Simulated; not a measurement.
## C$_{2}$H$_{7}$Ga: geometry relaxation (part 1 of 2)

System: C$_{2}$H$_{7}$Ga.
Method: revPBE0/pc-1, RKS, dispersion D3(BJ).

The geometry comes from this level: PBE0-D4/def2-TZVP. Figures and captions count atoms from 1; the log counts them from 0 in places.

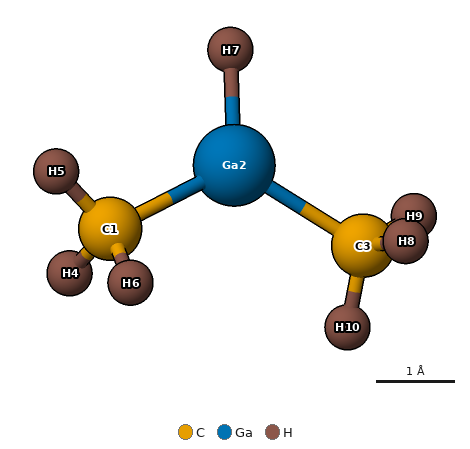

Fig. 1: The structure as given in the input (ball-and-stick view, seen at a tilt; atoms are numbered from 1 in the order of the input). Sticks mark near contacts. Bond lengths as drawn: C–Ga 1.97 Å, C–H 1.09 to 1.10 Å and Ga–H 1.58 Å.

Input
```yaml
basis:
  gaussian:
    orbitals: pc-1.json
crystal:
  periodic: [false, false, false]
  atoms:
    - {symbol: C, position_ang: [-1.063400, 1.142800, -0.711800]}
    - {symbol: Ga, position_ang: [0.649000, 0.266100, -0.281300]}
    - {symbol: C, position_ang: [0.681500, -1.321500, 0.886900]}
    - {symbol: H, position_ang: [-1.533700, 0.614200, -1.548200]}
    - {symbol: H, position_ang: [-0.935400, 2.183800, -1.011500]}
    - {symbol: H, position_ang: [-1.759700, 1.095200, 0.128600]}
    - {symbol: H, position_ang: [1.997300, 0.836500, -0.872600]}
    - {symbol: H, position_ang: [0.687700, -0.994000, 1.932300]}
    - {symbol: H, position_ang: [1.569300, -1.935900, 0.730500]}
    - {symbol: H, position_ang: [-0.209600, -1.938300, 0.750100]}
relax:
  escape_saddle: false
output:
  orbitals: {seedname: orbitals}
hamiltonian:
  xc: {name: revPBE0}
  dispersion: d3bj
```

Launched with:
```bash
dft run job.yaml --threads 1 --pin off --max-ram 2610MiB --events-out events.jsonl --progress --plain --runs-dir runs
```

Log
```
The last accepted step is kept in runs//last_step.txt (removed where the run ends without a failure and the disk answers)
Functional definition: revPBE0
  name "revPBE0"
  parameter a = 0.25
  parameter kappa = 1.245
  parameter beta = 0.06672455060314922
  exchange = (1 - a)*pbe_x(kappa = kappa, mu = beta*pi^2/3) + a*exact_x
  correlation = pbe_c(beta = beta)
1080 factors; integrals over basis functions are off by at most 3.6e-4 eV
mean field evaluation 1: about -54549.3398 eV, gradient 6.3e1 eV
mean field evaluation 2: about -54545.8243 eV, gradient 6.8e1 eV
mean field evaluation 4: about -54558.9673 eV, gradient 8.7e-1 eV
mean field evaluation 8: about -54559.0126 eV, gradient 1.5e-2 eV
mean field -54559.01256022 eV, -2005.0067301610 hartree, gradient 4.1e-6 eV, S^2 0.000000; 0 other end points of the search recorded, 0 dependent functions left out
the calculation of the forces begins
reference -54559.01259732 eV, -2005.0067315243 hartree; 25, 25 occupied and 65, 65 virtual orbitals, 1080 factors
relax step   1: F+E_penalty+E_count = -54559.32806882 eV  Δ(F+E_penalty+E_count) = +0.000e0 eV  max|allowed force component| = 1.786e-1 eV/Å  Δτ_max = 0.0000 Å  (25 SCF iters, accepted)
these checks for a lower state are left out or cut short: starts, cluster_reference, orbital_swaps, neighbouring_geometries, increment
1080 factors; integrals over basis functions are off by at most 3.7e-4 eV
mean field evaluation 16: about -54558.9727 eV, gradient 9.6e-1 eV
mean field -54559.01899040 eV, -2005.0069664660 hartree, gradient 8.0e-6 eV, S^2 0.000000; 0 other end points of the search recorded, 0 dependent functions left out
[... from here on the field's lines of each further geometry are left out, up to the last ...]
relax step   2: F+E_penalty+E_count = -54559.33341693 eV  Δ(F+E_penalty+E_count) = -5.348e-3 eV  max|allowed force component| = 6.314e-2 eV/Å  Δτ_max = 0.0207 Å  (28 SCF iters, accepted)
relax step   3: F+E_penalty+E_count = -54559.33422686 eV  Δ(F+E_penalty+E_count) = -8.099e-4 eV  max|allowed force component| = 2.226e-2 eV/Å  Δτ_max = 0.0291 Å  (28 SCF iters, accepted)
relax step   4: F+E_penalty+E_count = -54559.33446850 eV  Δ(F+E_penalty+E_count) = -2.416e-4 eV  max|allowed force component| = 2.221e-2 eV/Å  Δτ_max = 0.0200 Å  (28 SCF iters, accepted)
relax step   5: F+E_penalty+E_count = -54559.33372589 eV  Δ(F+E_penalty+E_count) = +7.426e-4 eV  max|allowed force component| = 1.485e-1 eV/Å  Δτ_max = 0.1031 Å  (27 SCF iters, rejected (line search))
relax step   6: F+E_penalty+E_count = -54559.33095235 eV  Δ(F+E_penalty+E_count) = +3.516e-3 eV  max|allowed force component| = 1.995e-1 eV/Å  Δτ_max = 0.0352 Å  (28 SCF iters, rejected (line search))
relax step   7: F+E_penalty+E_count = -54559.33474864 eV  Δ(F+E_penalty+E_count) = -2.801e-4 eV  max|allowed force component| = 4.827e-3 eV/Å  Δτ_max = 0.0172 Å  (28 SCF iters, accepted)
relax step   8: F+E_penalty+E_count = -54559.33508809 eV  Δ(F+E_penalty+E_count) = -3.395e-4 eV  max|allowed force component| = 8.848e-2 eV/Å  Δτ_max = 0.0913 Å  (27 SCF iters, accepted)
relax step   9: F+E_penalty+E_count = -54559.33564340 eV  Δ(F+E_penalty+E_count) = -5.553e-4 eV  max|allowed force component| = 1.991e-2 eV/Å  Δτ_max = 0.0103 Å  (21 SCF iters, accepted)
relax step  10: F+E_penalty+E_count = -54559.33591414 eV  Δ(F+E_penalty+E_count) = -2.707e-4 eV  max|allowed force component| = 3.419e-3 eV/Å  Δτ_max = 0.0192 Å  (28 SCF iters, accepted)
relax step  11: F+E_penalty+E_count = -54559.33543454 eV  Δ(F+E_penalty+E_count) = +4.796e-4 eV  max|allowed force component| = 1.273e-1 eV/Å  Δτ_max = 0.0971 Å  (27 SCF iters, rejected (line search))
relax step  12: F+E_penalty+E_count = -54559.33630951 eV  Δ(F+E_penalty+E_count) = -3.954e-4 eV  max|allowed force component| = 8.107e-3 eV/Å  Δτ_max = 0.0450 Å  (27 SCF iters, accepted)
relax step  13: F+E_penalty+E_count = -54559.33502439 eV  Δ(F+E_penalty+E_count) = +1.285e-3 eV  max|allowed force component| = 1.542e-1 eV/Å  Δτ_max = 0.0999 Å  (26 SCF iters, rejected (line search))
relax step  14: F+E_penalty+E_count = -54559.33653677 eV  Δ(F+E_penalty+E_count) = -2.273e-4 eV  max|allowed force component| = 1.333e-2 eV/Å  Δτ_max = 0.0301 Å  (28 SCF iters, accepted)
relax step  15: F+E_penalty+E_count = -54559.33676459 eV  Δ(F+E_penalty+E_count) = -2.278e-4 eV  max|allowed force component| = 3.444e-2 eV/Å  Δτ_max = 0.0487 Å  (27 SCF iters, accepted)
relax step  16: F+E_penalty+E_count = -54559.33650600 eV  Δ(F+E_penalty+E_count) = +2.586e-4 eV  max|allowed force component| = 6.274e-2 eV/Å  Δτ_max = 0.0330 Å  (28 SCF iters, rejected (line search))
relax step  17: F+E_penalty+E_count = -54559.33692851 eV  Δ(F+E_penalty+E_count) = -1.639e-4 eV  max|allowed force component| = 2.403e-2 eV/Å  Δτ_max = 0.0161 Å  (28 SCF iters, accepted)
relax step  18: F+E_penalty+E_count = -54559.33710362 eV  Δ(F+E_penalty+E_count) = -1.751e-4 eV  max|allowed force component| = 2.822e-2 eV/Å  Δτ_max = 0.0371 Å  (28 SCF iters, accepted)
relax step  19: F+E_penalty+E_count = -54559.33720513 eV  Δ(F+E_penalty+E_count) = -1.015e-4 eV  max|allowed force component| = 3.702e-2 eV/Å  Δτ_max = 0.0336 Å  (28 SCF iters, accepted)
relax step  20: F+E_penalty+E_count = -54559.33731244 eV  Δ(F+E_penalty+E_count) = -1.073e-4 eV  max|allowed force component| = 2.808e-2 eV/Å  Δτ_max = 0.0128 Å  (29 SCF iters, accepted)
the calculation of the forces begins
reference -54559.02427850 eV, -2005.0071607999 hartree; 25, 25 occupied and 65, 65 virtual orbitals, 1080 factors
relax step  21: F+E_penalty+E_count = -54559.33747509 eV  Δ(F+E_penalty+E_count) = -1.626e-4 eV  max|allowed force component| = 9.708e-3 eV/Å  Δτ_max = 0.0277 Å  (27 SCF iters, accepted)
1080 factors; integrals over basis functions are off by at most 3.8e-4 eV
mean field evaluation 160: about -54558.9779 eV, gradient 8.3e-1 eV
```

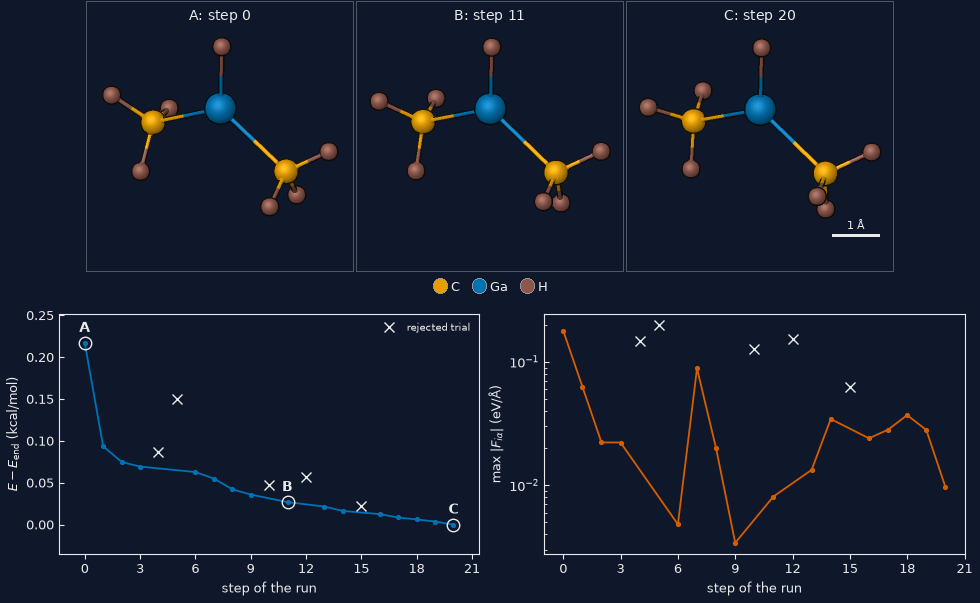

Fig. 2: Frames of the relaxation (ball-and-stick view, seen at a tilt) above the curves, on which the letters mark them (the first geometry is step 0 here and step 1 in the log).

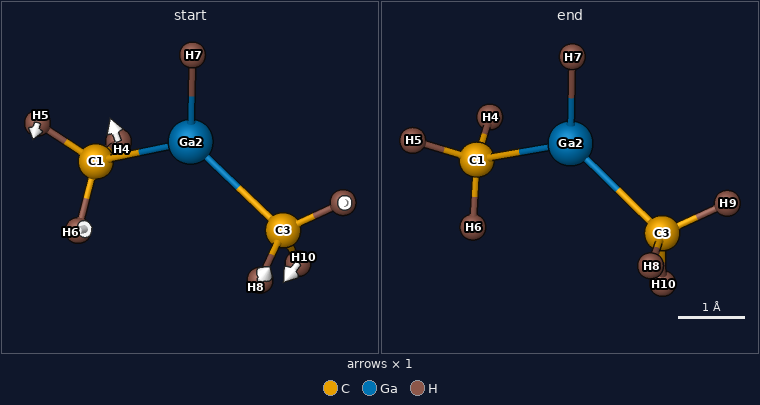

Fig. 3: Before (left) and after (right) the relaxation, at one scale (ball-and-stick view, seen at a tilt). The white arrows give the displacements, at true length. After 20 geometry steps the energy has fallen by 0.22 kcal/mol. Largest force component: 0.18 eV/Å at the start, 0.0097 eV/Å at the end. The line search rejected the trial steps at points 4, 5, 10, 12, 15 (counted from 0) and went back. The atom that moves furthest after the best rigid fit is H10 (0.44 Å). Largest moves by element: H 0.44 Å, C 0.07 Å, Ga 0.03 Å. Among the contacts that change: C1–Ga2 1.971 → 1.984 Å, C1–H5 1.091 → 1.098 Å, C1–H4 1.096 → 1.100 Å. (Atoms are counted from 1 in the order of the input.)

```
mean field -54559.02424086 eV, -2005.0071594169 hartree, gradient 8.3e-6 eV, S^2 0.000000; 1 other end points of the search recorded, 0 dependent functions left out
the calculation of the forces begins
reference -54559.02427850 eV, -2005.0071607999 hartree; 25, 25 occupied and 65, 65 virtual orbitals, 1080 factors
Total energy: -54559.33751272 eV, -2005.0186719452 hartree
Atom 0 at    -1.090911     1.118656    -0.769849 Å, force    -0.006474     0.000708    -0.005908 eV/Å
Atom 1 at     0.624496     0.257740    -0.267764 Å, force    -0.000122     0.001784     0.002627 eV/Å
Atom 2 at     0.690856    -1.304880     0.952815 Å, force     0.003140    -0.004025     0.006997 eV/Å
Atom 3 at    -1.338322     0.855963    -1.809433 Å, force     0.000906     0.003744     0.007935 eV/Å
Atom 4 at    -1.015528     2.213307    -0.730117 Å, force    -0.000386    -0.007228     0.000557 eV/Å
Atom 5 at    -1.924444     0.796399    -0.134125 Å, force     0.005539     0.002182    -0.004641 eV/Å
Atom 6 at     1.974803     0.830780    -0.856974 Å, force     0.000085    -0.000226    -0.000491 eV/Å
Atom 7 at     1.102349    -0.992543     1.924383 Å, force    -0.003305    -0.002509    -0.009708 eV/Å
Atom 8 at     1.358852    -2.084694     0.563581 Å, force    -0.005261     0.003755     0.002985 eV/Å
Atom 9 at    -0.299151    -1.741828     1.130483 Å, force     0.005878     0.001816    -0.000353 eV/Å
Dipole moment:    -0.096214    -0.041235     0.041601 e Å
```

Trajectory as extended XYZ (Å, eV, eV/Å), 21 frames, from step=1 to step=21
```
10
Properties=species:S:1:pos:R:3:forces:R:3 step=1 energy=-54559.32807
C    -1.0634    1.1428   -0.7118    0.0140  -0.0096   0.0077
Ga    0.6490    0.2661   -0.2813    0.1557   0.0660  -0.0682
C     0.6815   -1.3215    0.8869   -0.0021   0.0123  -0.0121
H    -1.5337    0.6142   -1.5482   -0.0766  -0.0746  -0.1323
H    -0.9354    2.1838   -1.0115    0.0053   0.1786  -0.0496
H    -1.7597    1.0952    0.1286   -0.1219  -0.0015   0.1289
H     1.9973    0.8365   -0.8726    0.0195   0.0083  -0.0087
H     0.6877   -0.9940    1.9323    0.0057   0.0442   0.1650
H     1.5693   -1.9359    0.7305    0.1411  -0.1148  -0.0172
H    -0.2096   -1.9383    0.7501   -0.1406  -0.1089  -0.0135
10
Properties=species:S:1:pos:R:3:forces:R:3 step=2 energy=-54559.33342
C    -1.0674    1.1469   -0.7164   -0.0202  -0.0023   0.0033
Ga    0.6533    0.2680   -0.2831    0.0631   0.0268  -0.0279
C     0.6851   -1.3257    0.8917   -0.0120  -0.0118   0.0115
H    -1.5311    0.6248   -1.5655   -0.0161  -0.0169  -0.0377
H    -0.9446    2.1961   -1.0041    0.0053   0.0459  -0.0110
H    -1.7736    1.0862    0.1200   -0.0282  -0.0013   0.0313
H     2.0028    0.8389   -0.8750   -0.0016  -0.0007   0.0007
H     0.7067   -0.9957    1.9402    0.0069   0.0127   0.0420
H     1.5677   -1.9526    0.7277    0.0369  -0.0275  -0.0083
H    -0.2159   -1.9378    0.7676   -0.0341  -0.0248  -0.0040
10
Properties=species:S:1:pos:R:3:forces:R:3 step=3 energy=-54559.33423
C    -1.0705    1.1465   -0.7205   -0.0223  -0.0007  -0.0020
Ga    0.6559    0.2691   -0.2842   -0.0049  -0.0020   0.0023
C     0.6861   -1.3263    0.8968   -0.0093  -0.0125   0.0163
H    -1.5204    0.6386   -1.5879    0.0128   0.0141   0.0125
H    -0.9505    2.2040   -0.9859   -0.0014  -0.0164   0.0036
H    -1.7880    1.0647    0.1069    0.0176   0.0003  -0.0161
H     2.0052    0.8399   -0.8760   -0.0044  -0.0019   0.0019
H     0.7345   -0.9936    1.9455    0.0062  -0.0061  -0.0213
H     1.5579   -1.9671    0.7162   -0.0129   0.0103   0.0028
H    -0.2271   -1.9270    0.7922    0.0187   0.0148   0.0001
10
Properties=species:S:1:pos:R:3:forces:R:3 step=4 energy=-54559.33447
C    -1.0718    1.1456   -0.7231   -0.0140  -0.0044   0.0007
Ga    0.6547    0.2686   -0.2836   -0.0126  -0.0054   0.0054
C     0.6866   -1.3257    0.8997   -0.0096  -0.0053   0.0101
H    -1.5115    0.6486   -1.6020    0.0122   0.0138   0.0146
H    -0.9532    2.2072   -0.9728   -0.0004  -0.0190   0.0045
H    -1.7959    1.0495    0.0968    0.0155   0.0015  -0.0178
H     2.0038    0.8393   -0.8754   -0.0006  -0.0002   0.0003
H     0.7539   -0.9918    1.9471    0.0045  -0.0068  -0.0222
H     1.5500   -1.9747    0.7077   -0.0146   0.0126   0.0023
H    -0.2336   -1.9179    0.8087    0.0196   0.0132   0.0022
10
Properties=species:S:1:pos:R:3:forces:R:3 step=5 energy=-54559.33373 accepted=F
C    -1.0773    1.1382   -0.7342   -0.0852   0.0124  -0.0474
Ga    0.6488    0.2660   -0.2812   -0.0350  -0.0139   0.0170
C     0.6866   -1.3204    0.9134   -0.0001  -0.0494   0.0841
H    -1.4637    0.6990   -1.6722    0.0484   0.0737   0.1358
H    -0.9637    2.2195   -0.9030   -0.0296  -0.1188   0.0175
H    -1.8376    0.9710    0.0447    0.0889   0.0288  -0.1067
H     1.9976    0.8367   -0.8727    0.0043   0.0015  -0.0024
H     0.8517   -0.9812    1.9525   -0.0212  -0.0607  -0.1485
H     1.5073   -2.0088    0.6614   -0.0973   0.0652   0.0396
H    -0.2667   -1.8711    0.8944    0.1269   0.0613   0.0110
```

Cost: the run behind this (10 atoms in its input) took 78 s (wall time) on one thread of Intel Xeon Platinum 8488C (Sapphire Rapids). The host was shared, and the program was a development build.
